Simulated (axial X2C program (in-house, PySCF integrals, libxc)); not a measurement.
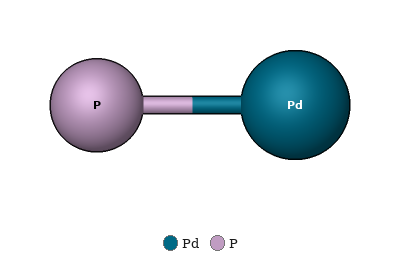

**Figure 1.** The molecule at the reference distance of 2.091 Å.

# PdP⁺: relativistic diatomic calculation

System: PdP⁺, single determinant with M_S = 0 and |Λ| = 1 (not the lowest found).
Method: PBE0, spin-free X2C-1e, Pd dyall-cv3z, P dyall-v3z (cores contracted) (axial X2C program (in-house, PySCF integrals, libxc)).

Input file:
```
{"zs": [46, 15], "q": 1, "bas": ["dyall-cv3z", "dyall-v3z"], "levels": ["PBE0", "HF", "PW91"], "cc": true, "r0": 2.19, "thr": -2.0, "nmax": 90, "npts": 10, "nst": 2, "ntry": 6}
```

The line is the task of a batch: nuclear charges, charge, bases, the levels to run, a first guess of the distance and further settings. This report covers PBE0 without spin-orbit coupling. The log is that of the reference distance 2.091 Å, started from orbitals converged before.

The run was one of a batch that the task file lists, launched with:
```bash
python <driver script> task.json out
```

Log:
```
spin-free X2C-1e  PBE0
basis functions 196  fitting functions 964  grid points 5079
iter        total energy     max residual
   1      -5386.748945247     3.46e-05
   2      -5386.748945258     2.52e-05
   3      -5386.748945264     1.58e-05
converged
one-electron -7762.68531774  Coulomb 2369.22170057  exact exchange -41.29390785  xc functional -126.61230764  nuclear repulsion 174.62088739
```

The points of the curve:

| R (Å) | E (hartree) | dipole (D; origin at the first atom, positive when the second is positive) | highest filled (eV) | lowest empty (eV) |
| --- | --- | --- | --- | --- |
| 1.966 | −5386.743410 | 2.95 | −12.71 | −10.50 |
| 2.028 | −5386.747885 | 3.16 | −12.78 | −10.57 |
| 2.091 | −5386.748945 | 3.36 | −12.85 | −10.64 |
| 2.164 | −5386.747102 | 3.60 | −12.93 | −10.72 |
| 2.237 | −5386.742992 | 3.82 | −12.99 | −10.79 |

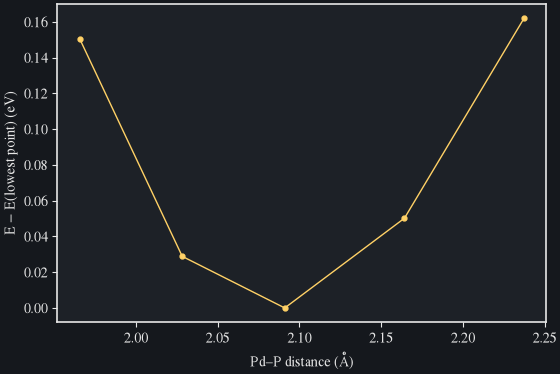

**Figure 2.** Energy at 5 bond lengths, for one set of occupations held fixed; the line joins the points. A polynomial of degree 3 through 5 points gives rₑ = 2.083 Å, ωₑ = 448.5 cm⁻¹ and Bₑ = 0.1621 cm⁻¹. The minimum lies 2.06 eV below Pd⁺ + P, each computed as one determinant at the same level.

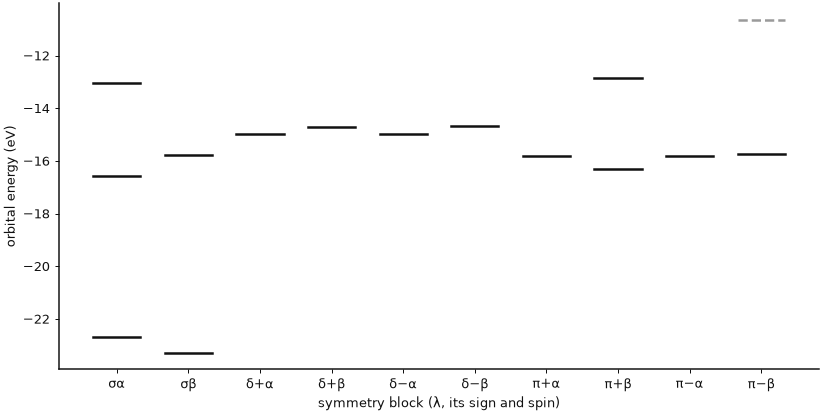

**Figure 3.** Orbital energies near the frontier at 2.09 Å, filled (solid) and empty (dashed); a label such as π−α means λ = −1 and α spin. The highest filled orbital (π+β; 65 % P p, 24 % Pd d) lies at −12.85 eV, the lowest empty one (π−β; 65 % P p, 22 % Pd d) at −10.64 eV.

Summary:

| quantity | value |
| --- | --- |
| outcome | converged |
| bond length rₑ | 2.083 Å |
| ωₑ | 448.5 cm⁻¹ |
| energy at the minimum | −5386.74896 hartree |
| depth below the fragments | 2.06 eV |
| largest ⟨S²⟩ along the curve | 1.04 |
| hardware | 1 thread of Arm Neoverse V2, 24 GiB of memory available, shared host |
| wall time | 7.2 s |
| peak memory | 0.9 GiB |

Notes:

⟨S²⟩ reaches 1.04 where a pure state of this multiplicity has 0.00, so the determinant is spin-contaminated. Limits: 5 of the 10 points asked for were kept.
